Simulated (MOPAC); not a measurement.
# Geometry relaxation of CH3BrF2Sn (part 1 of 2)

CH3BrF2Sn, computed with PM6-D3, closed shell, dispersion D3 (MOPAC 23.2.5).

The atoms were displaced at random from an optimised geometry.

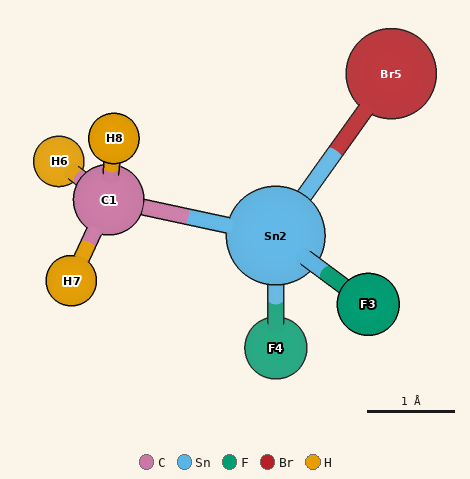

*The structure as given in the input (ball-and-stick view, seen at a tilt; atoms are numbered from 1 in the order of the input). Sticks mark near contacts.*

Bond lengths as drawn: Br–Sn 2.46 Å, C–H 1.08 to 1.11 Å, C–Sn 2.10 Å and F–Sn 1.88 to 1.92 Å.

Input file (job.mop)
```
pm6-d3 mullik gnorm=0.05 ef charge=0 gradients cycles=300 disp aux(precision=6) t=10m threads=1
CH3BrF2Sn

C -0.967452 1 -0.268591 1 0.711514 1
Sn 0.714838 1 0.127081 1 -0.477824 1
F 2.297421 1 0.315747 1 0.589453 1
F 1.131929 1 -1.314426 1 -1.612963 1
Br 0.660852 1 2.129566 1 -1.909601 1
H -1.846425 1 -0.381240 1 0.048503 1
H -0.768999 1 -1.187110 1 1.243744 1
H -1.126638 1 0.568482 1 1.393223 1
```

Machine: 1 thread of Arm Neoverse V2, 24 GiB of memory available, shared host.

Run as:
```bash
mopac job.mop
```

What the program printed
```
MOPAC v23.2.5
PM6-D3 CALCULATION RESULTS

 *  PM6-D3     - CORRECT DISPERSION USING D3 METHOD
 *
 *
 *
 *                 CHARGE ON SYSTEM = 0
 *
 *
 *
 *  EF         - USE EF ROUTINE FOR MINIMUM SEARCH
 *  THREADS=1  - MULTI-THREADING NOT USED
 *  CYCLES=    - DO A MAXIMUM OF 300 STEPS
 *  GNORM      - EXIT WHEN GRADIENT NORM DROPS BELOW 0.050
 *  AUX        - OUTPUT AUXILIARY INFORMATION
 *  GRADIENTS  - ALL GRADIENTS TO BE PRINTED
 *  DISP       - PRINT DISPERSION AND HYDROGEN BOND ENERGIES
 *  MULLIK     - THE MULLIKEN ANALYSIS TO BE PERFORMED
pm6-d3 mullik gnorm=0.05 ef charge=0 gradients cycles=300 disp aux(precision=6) t=10m threads=1
 CH3BrF2Sn

   ATOM   CHEMICAL          X               Y               Z
  NUMBER   SYMBOL      (ANGSTROMS)     (ANGSTROMS)     (ANGSTROMS)

     1       C         -0.96745200  *  -0.26859100  *   0.71151400  *
     2      Sn          0.71483800  *   0.12708100  *  -0.47782400  *
     3       F          2.29742100  *   0.31574700  *   0.58945300  *
     4       F          1.13192900  *  -1.31442600  *  -1.61296300  *
     5      Br          0.66085200  *   2.12956600  *  -1.90960100  *
     6       H         -1.84642500  *  -0.38124000  *   0.04850300  *
     7       H         -0.76899900  *  -1.18711000  *   1.24374400  *
     8       H         -1.12663800  *   0.56848200  *   1.39322300  *

          CARTESIAN COORDINATES

    NO.       ATOM           X           Y           Z

     1         C         -0.9675     -0.2686      0.7115
     2        Sn          0.7148      0.1271     -0.4778
     3         F          2.2974      0.3157      0.5895
     4         F          1.1319     -1.3144     -1.6130
     5        Br          0.6609      2.1296     -1.9096
     6         H         -1.8464     -0.3812      0.0485
     7         H         -0.7690     -1.1871      1.2437
     8         H         -1.1266      0.5685      1.3932

           Empirical Formula: C H3 Sn F2 Br  =     8 atoms

      MOLECULAR POINT GROUP   :   C1

      RHF CALCULATION, NO. OF DOUBLY OCCUPIED LEVELS = 16

          Geometry optimization using EF

          DIAGONAL MATRIX USED AS START HESSIAN
```

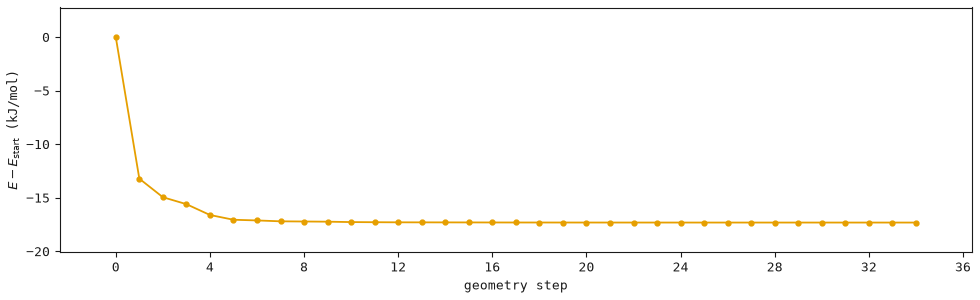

*Progress of the relaxation, step by step (steps are counted from 0).*

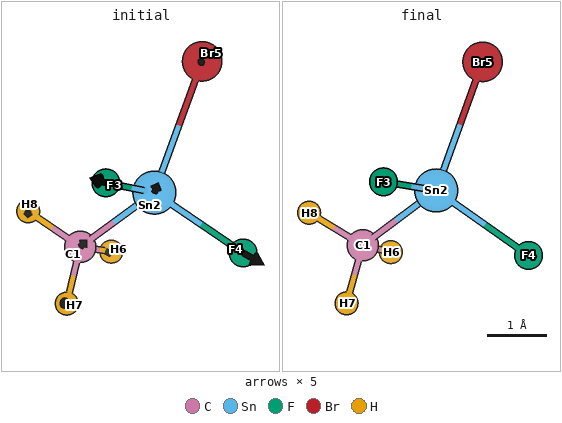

*Before (left) and after (right) the relaxation, at one scale (ball-and-stick view, seen at a tilt). The black arrows give the displacements, magnified 5 times.*

The atom that moves furthest after the best rigid fit is F4 (0.089 Å). Largest moves by element: F 0.089 Å, Sn 0.043 Å, H 0.040 Å, C 0.038 Å, Br 0.021 Å. Distances before and after: Sn2–F4 1.882 → 1.970 Å, Sn2–F3 1.918 → 1.970 Å, Sn2–Br5 2.462 → 2.421 Å, C1–H6 1.107 → 1.090 Å. Among the angles that change: H7–C1–H8 111.8° → 107.3°, Sn2–C1–H7 107.0° → 110.7°, H6–C1–H7 110.8° → 107.3°. After 34 geometry steps the energy has fallen by 17.3 kJ/mol. Largest force component: 2 eV/Å at the start, 0.0006 eV/Å at the end. (Atoms are counted from 1 in the order of the input.)

```
 CYCLE:     1 TIME:   0.008 TIME LEFT: 10.00M  GRAD.:    86.875 HEAT: -146.4876
 CYCLE:     2 TIME:   0.004 TIME LEFT: 10.00M  GRAD.:    34.558 HEAT: -149.6450
 CYCLE:     3 TIME:   0.004 TIME LEFT: 10.00M  GRAD.:    25.878 HEAT: -150.0585
 CYCLE:     4 TIME:   0.004 TIME LEFT: 10.00M  GRAD.:    27.096 HEAT: -150.2138
 CYCLE:     5 TIME:   0.004 TIME LEFT: 10.00M  GRAD.:    13.404 HEAT: -150.4550
 CYCLE:     6 TIME:   0.004 TIME LEFT: 10.00M  GRAD.:     6.778 HEAT: -150.5617
 CYCLE:     7 TIME:   0.000 TIME LEFT: 10.00M  GRAD.:     6.077 HEAT: -150.5770
 CYCLE:     8 TIME:   0.004 TIME LEFT: 10.00M  GRAD.:     2.279 HEAT: -150.5966
 CYCLE:     9 TIME:   0.000 TIME LEFT: 10.00M  GRAD.:     1.827 HEAT: -150.6008
 CYCLE:    10 TIME:   0.004 TIME LEFT: 10.00M  GRAD.:     1.509 HEAT: -150.6048
 CYCLE:    11 TIME:   0.004 TIME LEFT: 10.00M  GRAD.:     1.509 HEAT: -150.6137
 CYCLE:    12 TIME:   0.000 TIME LEFT: 10.00M  GRAD.:     0.937 HEAT: -150.6167
 CYCLE:    13 TIME:   0.004 TIME LEFT: 10.00M  GRAD.:     0.958 HEAT: -150.6192
 CYCLE:    14 TIME:   0.004 TIME LEFT: 10.00M  GRAD.:     0.521 HEAT: -150.6199
 CYCLE:    15 TIME:   0.004 TIME LEFT: 10.00M  GRAD.:     0.390 HEAT: -150.6206
 CYCLE:    16 TIME:   0.004 TIME LEFT: 10.00M  GRAD.:     0.500 HEAT: -150.6214
 CYCLE:    17 TIME:   0.004 TIME LEFT: 10.00M  GRAD.:     0.546 HEAT: -150.6223
 CYCLE:    18 TIME:   0.000 TIME LEFT: 10.00M  GRAD.:     0.414 HEAT: -150.6230
 CYCLE:    19 TIME:   0.004 TIME LEFT: 10.00M  GRAD.:     0.357 HEAT: -150.6232
 CYCLE:    20 TIME:   0.004 TIME LEFT: 10.00M  GRAD.:     0.391 HEAT: -150.6235
 CYCLE:    21 TIME:   0.004 TIME LEFT: 10.00M  GRAD.:     0.295 HEAT: -150.6237
 CYCLE:    22 TIME:   0.000 TIME LEFT: 10.00M  GRAD.:     0.269 HEAT: -150.6239
 CYCLE:    23 TIME:   0.004 TIME LEFT: 10.00M  GRAD.:     0.142 HEAT: -150.6240
 CYCLE:    24 TIME:   0.004 TIME LEFT: 10.00M  GRAD.:     0.119 HEAT: -150.6240
 CYCLE:    25 TIME:   0.004 TIME LEFT: 10.00M  GRAD.:     0.150 HEAT: -150.6241
 CYCLE:    26 TIME:   0.000 TIME LEFT: 10.00M  GRAD.:     0.116 HEAT: -150.6242
 CYCLE:    27 TIME:   0.004 TIME LEFT: 10.00M  GRAD.:     0.085 HEAT: -150.6242
 CYCLE:    28 TIME:   0.004 TIME LEFT: 10.00M  GRAD.:     0.066 HEAT: -150.6242
 CYCLE:    29 TIME:   0.004 TIME LEFT: 10.00M  GRAD.:     0.059 HEAT: -150.6242
 CYCLE:    30 TIME:   0.004 TIME LEFT: 10.00M  GRAD.:     0.053 HEAT: -150.6242
 CYCLE:    31 TIME:   0.000 TIME LEFT: 10.00M  GRAD.:     0.087 HEAT: -150.6243
 CYCLE:    32 TIME:   0.004 TIME LEFT: 10.00M  GRAD.:     0.071 HEAT: -150.6243
 CYCLE:    33 TIME:   0.004 TIME LEFT: 10.00M  GRAD.:     0.059 HEAT: -150.6243
 CYCLE:    34 TIME:   0.004 TIME LEFT: 10.00M  GRAD.:     0.056 HEAT: -150.6243
 CYCLE:    35 TIME:   0.000 TIME LEFT: 10.00M  GRAD.:     0.034 HEAT: -150.6243

     GRADIENT =  0.03423 IS LESS THAN CUTOFF =  0.05000

 -------------------------------------------------------------------------------
 pm6-d3 mullik gnorm=0.05 ef charge=0 gradients cycles=300 disp aux(precision=6) t=10m threads=1
 CH3BrF2Sn

     GEOMETRY OPTIMISED USING EIGENVECTOR FOLLOWING (EF).
     SCF FIELD WAS ACHIEVED

                              PM6-D3 CALCULATION

          FINAL HEAT OF FORMATION =       -150.62432 KCAL/MOL =    -630.21214 KJ/MOL

          TOTAL ENERGY            =     -32519.11566 KCAL/MOL = ELECTRONIC ENERGY + CORE-CORE REPULSION
          ENERGY OF ATOMS         =      32369.52011 KCAL/MOL
                              SUM =       -149.59555 KCAL/MOL
          DISPERSION ENERGY       =         -1.02778 KCAL/MOL
          H-BOND ENERGY           =         -0.00099 KCAL/MOL
                              SUM =       -150.62432 KCAL/MOL = FINAL HEAT OF FORMATION

          TOTAL ENERGY            =      -1410.16232 EV
          ELECTRONIC ENERGY       =      -3312.19766 EV
          CORE-CORE REPULSION     =       1902.03534 EV
          COSMO AREA              =        140.21 SQUARE ANGSTROMS
          COSMO VOLUME            =        132.32 CUBIC ANGSTROMS

          GRADIENT NORM           =          0.03423          =       0.01210 PER ATOM
          IONIZATION POTENTIAL    =         11.351305 EV
          HOMO LUMO ENERGIES (EV) =        -11.351 -1.729
          NO. OF FILLED LEVELS    =         16
          MOLECULAR WEIGHT        =        251.6255         POINT GROUP:  Cs

          MOLECULAR DIMENSIONS (Angstroms)

            Atom       Atom       Distance
            H     7   Br     5     4.79000
            H     6    F     3     4.04499
            H     8    F     4     3.89636

          SCF CALCULATIONS        =         38

          WALL-CLOCK TIME         =      0.121 SECONDS
          COMPUTATION TIME        =      0.072 SECONDS

       FINAL  POINT  AND  DERIVATIVES

   PARAMETER     ATOM    TYPE            VALUE        GRADIENT
      1          1  C    CARTESIAN X    -0.957130     -0.001074  KCAL/ANGSTROM
      2          1  C    CARTESIAN Y    -0.251563     -0.007701  KCAL/ANGSTROM
      3          1  C    CARTESIAN Z     0.688530     -0.010119  KCAL/ANGSTROM
      4          2 Sn    CARTESIAN X     0.732129     -0.003353  KCAL/ANGSTROM
      5          2 Sn    CARTESIAN Y     0.150519     -0.013898  KCAL/ANGSTROM
      6          2 Sn    CARTESIAN Z    -0.490721      0.000418  KCAL/ANGSTROM
      7          3  F    CARTESIAN X     2.323143     -0.002215  KCAL/ANGSTROM
      8          3  F    CARTESIAN Y     0.332970     -0.007066  KCAL/ANGSTROM
      9          3  F    CARTESIAN Z     0.656137      0.000294  KCAL/ANGSTROM
     10          4  F    CARTESIAN X     1.109172      0.006720  KCAL/ANGSTROM
     11          4  F    CARTESIAN Y    -1.382199      0.004106  KCAL/ANGSTROM
     12          4  F    CARTESIAN Z    -1.668958     -0.002385  KCAL/ANGSTROM
     13          5 Br    CARTESIAN X     0.643201     -0.003973  KCAL/ANGSTROM
     14          5 Br    CARTESIAN Y     2.119343      0.005561  KCAL/ANGSTROM
     15          5 Br    CARTESIAN Z    -1.896832      0.010606  KCAL/ANGSTROM
     16          6  H    CARTESIAN X    -1.852824     -0.002532  KCAL/ANGSTROM
     17          6  H    CARTESIAN Y    -0.379962     -0.002420  KCAL/ANGSTROM
     18          6  H    CARTESIAN Z     0.079957     -0.001193  KCAL/ANGSTROM
     19          7  H    CARTESIAN X    -0.818824      0.011934  KCAL/ANGSTROM
     20          7  H    CARTESIAN Y    -1.171907      0.011410  KCAL/ANGSTROM
     21          7  H    CARTESIAN Z     1.261377      0.008349  KCAL/ANGSTROM
     22          8  H    CARTESIAN X    -1.149398     -0.005507  KCAL/ANGSTROM
     23          8  H    CARTESIAN Y     0.549364      0.010009  KCAL/ANGSTROM
     24          8  H    CARTESIAN Z     1.403341     -0.005970  KCAL/ANGSTROM

   ATOM   CHEMICAL          X               Y               Z
  NUMBER   SYMBOL      (ANGSTROMS)     (ANGSTROMS)     (ANGSTROMS)

     1       C         -0.95712995  *  -0.25156271  *   0.68852973  *
     2      Sn          0.73212861  *   0.15051920  *  -0.49072126  *
     3       F          2.32314333  *   0.33297027  *   0.65613715  *
     4       F          1.10917247  *  -1.38219909  *  -1.66895821  *
     5      Br          0.64320135  *   2.11934301  *  -1.89683236  *
     6       H         -1.85282435  *  -0.37996231  *   0.07995686  *
     7       H         -0.81882364  *  -1.17190654  *   1.26137672  *
     8       H         -1.14939771  *   0.54936377  *   1.40334080  *

                             CARTESIAN COORDINATES

   1    C       -0.957129952    -0.251562712     0.688529725
   2   Sn        0.732128613     0.150519203    -0.490721257
   3    F        2.323143331     0.332970273     0.656137151
   4    F        1.109172468    -1.382199092    -1.668958208
   5   Br        0.643201346     2.119343005    -1.896832365
   6    H       -1.852824346    -0.379962308     0.079956863
   7    H       -0.818823637    -1.171906540     1.261376721
   8    H       -1.149397711     0.549363774     1.403340795

           Empirical Formula: C H3 Sn F2 Br  =     8 atoms

      MOLECULAR POINT GROUP   :   Cs

                  EIGENVALUES
 -38.14971 -38.14102 -28.17030 -25.29444 -17.27181 -15.28789 -15.22763 -14.99941
 -14.70874 -14.69480 -14.68397 -13.73142 -13.26414 -12.55767 -11.43997 -11.35130
  -1.72910   1.01259   1.45979   2.08071   4.83632   4.84019   6.05959 113.73531
 113.88652 113.89619 114.56520 114.56530

              NET ATOMIC CHARGES AND DIPOLE CONTRIBUTIONS

  ATOM NO.   TYPE          CHARGE      No. of ELECS.   s-Pop       p-Pop       d-Pop
    1          C          -0.837119        4.8371     1.11697     3.72015
    2         Sn           1.649668        2.3503     1.04241     1.30792
    3          F          -0.540079        7.5401     1.97811     5.56197
    4          F          -0.540051        7.5401     1.97811     5.56194
    5         Br          -0.336056        7.3361     1.98611     5.34709     0.00286
    6          H           0.199528        0.8005     0.80047
    7          H           0.204393        0.7956     0.79561
    8          H           0.199717        0.8003     0.80028
 DIPOLE           X         Y         Z       TOTAL
 POINT-CHG.    -3.974     0.517     1.693     4.351
 HYBRID         0.288    -0.029    -0.129     0.316
 SUM           -3.687     0.488     1.564     4.035

          ATOMIC ORBITAL ELECTRON POPULATIONS

     Atom    s        px        py        pz      x^2-y^2     xz        z^2       yz        xy
    1  C   1.11697   1.24039   1.23960   1.24016
    2 Sn   1.04241   0.45363   0.41817   0.43612
    3  F   1.97811   1.73237   1.98270   1.84690
    4  F   1.97811   1.97542   1.74228   1.84425
    5 Br   1.98611   1.97623   1.58667   1.78419   0.00071   0.00021   0.00031   0.00130   0.00033
    6  H   0.80047
    7  H   0.79561
    8  H   0.80028

           MULLIKEN POPULATION ANALYSIS

        MULLIKEN POPULATIONS AND CHARGES

      NO.  ATOM   POPULATION      CHARGE
        1    C     5.039797     -1.039797
        2   Sn     2.277088      1.722912
        3    F     7.549328     -0.549328
        4    F     7.549302     -0.549302
        5   Br     7.340676     -0.340676
        6    H     0.749847      0.250153
        7    H     0.744328      0.255672
        8    H     0.749635      0.250365

          Chemical-Potential Equalization

          Energy                    =                  NaN   kcal/mol
          Pot(1)                    =                  NaN   eV
          Dipole correction(1)      =                  NaN   au

 *                    *
 * JOB ENDED NORMALLY *
 *                    *

 TOTAL JOB TIME:             0.12 SECONDS

 == MOPAC DONE ==
```

Trajectory as extended XYZ (Å, eV, eV/Å), 35 frames, from step=0 to step=34
```
8
Properties=species:S:1:pos:R:3:forces:R:3 step=0 energy=-6.35230
C    -0.9675   -0.2686    0.7115    0.0424   0.3689  -0.7480
Sn    0.7148    0.1271   -0.4778   -1.1380   2.0400   0.2555
F     2.2974    0.3157    0.5895    1.0261   0.1405   0.7830
F     1.1319   -1.3144   -1.6130    0.4417  -1.8352  -1.4245
Br    0.6609    2.1296   -1.9096   -0.0530  -0.2640   0.2075
H    -1.8464   -0.3812    0.0485    0.1573  -0.0459   0.4838
H    -0.7690   -1.1871    1.2437   -0.2860  -0.1882   0.3219
H    -1.1266    0.5685    1.3932   -0.1906  -0.2161   0.1208
8
Properties=species:S:1:pos:R:3:forces:R:3 step=1 energy=-6.48922
C    -0.9627   -0.2646    0.6894    0.1951   0.1007   0.4215
Sn    0.7034    0.1641   -0.4678    0.3335  -0.3672  -0.9912
F     2.3188    0.3150    0.6123    0.3490   0.0725   0.3384
F     1.1406   -1.3663   -1.6671   -0.1719   0.3314   0.2720
Br    0.6585    2.1104   -1.9026   -0.0430   0.0397   0.0073
H    -1.8429   -0.3841    0.0691   -0.2279  -0.1087   0.0688
H    -0.7721   -1.1933    1.2574   -0.2752   0.2427  -0.0786
H    -1.1284    0.5615    1.3995   -0.1596  -0.3111  -0.0382
8
Properties=species:S:1:pos:R:3:forces:R:3 step=2 energy=-6.50715
C    -0.9599   -0.2583    0.7095    0.1033  -0.1399  -0.5085
Sn    0.7030    0.1644   -0.4978    0.6479  -0.1943   0.2887
F     2.3273    0.3177    0.6408   -0.3394   0.0093  -0.1913
F     1.1376   -1.3678   -1.6573   -0.0688  -0.0120  -0.0248
Br    0.6566    2.1077   -1.8936   -0.0383   0.2204  -0.1512
H    -1.8464   -0.3870    0.0783   -0.0046  -0.0457   0.2220
H    -0.7778   -1.1870    1.2583   -0.1472   0.0716   0.0755
H    -1.1317    0.5523    1.4001   -0.1530   0.0905   0.2895
8
Properties=species:S:1:pos:R:3:forces:R:3 step=3 energy=-6.51389
C    -0.9584   -0.2573    0.6893    0.2781   0.1679   0.5882
Sn    0.7107    0.1549   -0.4984    0.3396   0.2958   0.3509
F     2.3229    0.3178    0.6433   -0.2180   0.0098  -0.1119
F     1.1307   -1.3637   -1.6474    0.0512  -0.3563  -0.2869
Br    0.6535    2.1163   -1.8974   -0.0233   0.0922  -0.0613
H    -1.8492   -0.3890    0.1031   -0.3321  -0.0545  -0.1527
H    -0.7835   -1.1795    1.2646   -0.1069   0.1342  -0.0753
H    -1.1360    0.5509    1.4245    0.0115  -0.2891  -0.2510
8
Properties=species:S:1:pos:R:3:forces:R:3 step=4 energy=-6.52435
C    -0.9567   -0.2570    0.6983    0.0037   0.1121  -0.0603
Sn    0.7177    0.1513   -0.4836    0.0181   0.1610  -0.3725
F     2.3115    0.3165    0.6422    0.1957   0.0422   0.1727
F     1.1290   -1.3694   -1.6635   -0.0334  -0.0396  -0.0218
Br    0.6524    2.1246   -1.9083   -0.0183  -0.1023   0.0887
H    -1.8558   -0.3925    0.0983   -0.0462   0.0023   0.0120
H    -0.7885   -1.1728    1.2569   -0.0608  -0.1779   0.1515
H    -1.1392    0.5422    1.4169   -0.0588   0.0020   0.0297
8
Properties=species:S:1:pos:R:3:forces:R:3 step=5 energy=-6.52897
C    -0.9560   -0.2531    0.6993    0.0116  -0.1909  -0.0203
Sn    0.7187    0.1561   -0.4930    0.0784  -0.0214  -0.0482
F     2.3129    0.3172    0.6499    0.0320   0.0289   0.0387
F     1.1282   -1.3744   -1.6636   -0.0377  -0.0032  -0.0105
Br    0.6511    2.1200   -1.9024   -0.0151   0.0189  -0.0085
H    -1.8575   -0.3927    0.0973    0.0487   0.0122   0.0719
H    -0.7900   -1.1782    1.2695   -0.0732   0.1147  -0.0604
H    -1.1404    0.5417    1.4184   -0.0447   0.0409   0.0374
8
Properties=species:S:1:pos:R:3:forces:R:3 step=6 energy=-6.52964
C    -0.9556   -0.2576    0.7008    0.0275   0.1460  -0.0235
Sn    0.7202    0.1576   -0.4968    0.0943  -0.0707   0.0884
F     2.3132    0.3179    0.6565   -0.0536   0.0221  -0.0340
F     1.1256   -1.3770   -1.6641   -0.0322   0.0090  -0.0089
Br    0.6508    2.1202   -1.9025   -0.0134   0.0384  -0.0235
H    -1.8578   -0.3920    0.1051   -0.0106  -0.0027   0.0017
H    -0.7929   -1.1736    1.2671   -0.0172  -0.0846   0.0561
H    -1.1421    0.5427    1.4228    0.0051  -0.0575  -0.0562
8
Properties=species:S:1:pos:R:3:forces:R:3 step=7 energy=-6.53049
C    -0.9552   -0.2552    0.6993    0.0506  -0.0162   0.0111
Sn    0.7221    0.1547   -0.4949    0.0362   0.0085   0.0170
F     2.3118    0.3188    0.6574   -0.0038   0.0212   0.0003
F     1.1240   -1.3765   -1.6656   -0.0231  -0.0137  -0.0192
Br    0.6500    2.1224   -1.9041   -0.0099  -0.0093   0.0107
H    -1.8585   -0.3923    0.1079   -0.0255  -0.0016  -0.0339
H    -0.7944   -1.1740    1.2693   -0.0209  -0.0155   0.0082
H    -1.1428    0.5405    1.4198   -0.0036   0.0265   0.0058
```
